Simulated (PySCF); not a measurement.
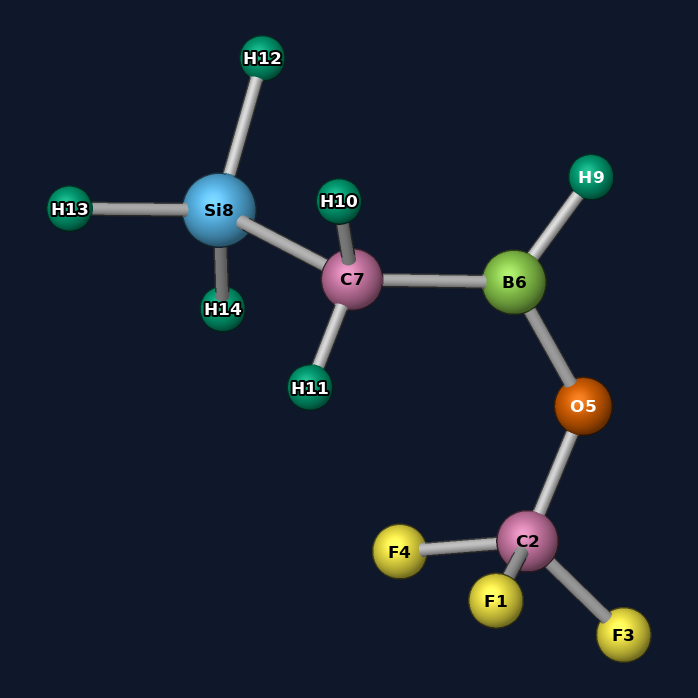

The questions are on IAO charges. The computed structure is the end point of a GFN2-xTB optimisation. No frequency run is at hand to confirm it as a minimum. Level of theory: PBE0/pcSseg-1, gas phase (PySCF 2.14.0).

List the IAO charges.

```csv
atom,value (e)
F1,−0.29
C2,0.95
F3,−0.27
F4,−0.29
O5,−0.35
B6,0.29
C7,−0.70
Si8,0.63
H9,0.01
H10,0.18
H11,0.17
H12,−0.12
H13,−0.11
H14,−0.11
```

The geometry is semi-empirical. Around B, Si such bond lengths and angles can be off by a tenth of an ångström or more and by several degrees, and values that hang on the shape move with them.

Timing: the PBE0/pcSseg-1 NMR shielding run behind this (14 atoms in its input) took 27 s of wall time on one thread of Arm Neoverse V1, with a peak memory of 0.78 GiB. The host was shared with other jobs.
